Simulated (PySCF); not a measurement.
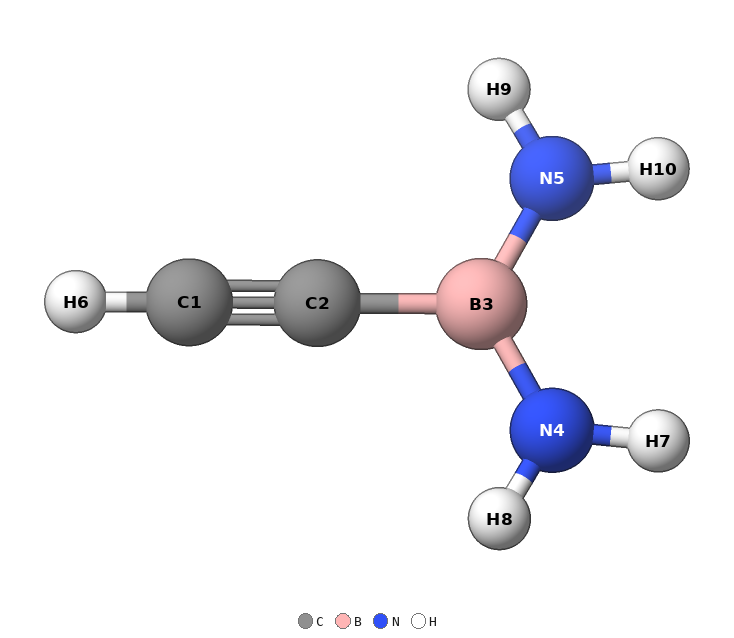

Computed geometry: PBE0-D3(BJ)/def2-SVP optimisation. No frequency run is at hand to confirm it as a minimum. Level of theory: delta-SCF UKS PBE0, pcX-2 on the ionised atom, pcseg-1 elsewhere, spin-free X2C (PySCF 2.14.0).

Give the core-electron binding energies (to vacuum) of C1 1s, C2 1s, B3 1s, N4 1s.

```tsv
atom	level	binding energy (eV)
C1	1s	289.7
C2	1s	289.6
B3	1s	195.7
N4	1s	404.2
```

Time and hardware: the PySCF run behind this (10 atoms in its input) took 17 s (wall time) on one thread of Arm Neoverse V2, with a peak memory of 0.47 GiB. The host was shared with other jobs, which can slow a run.
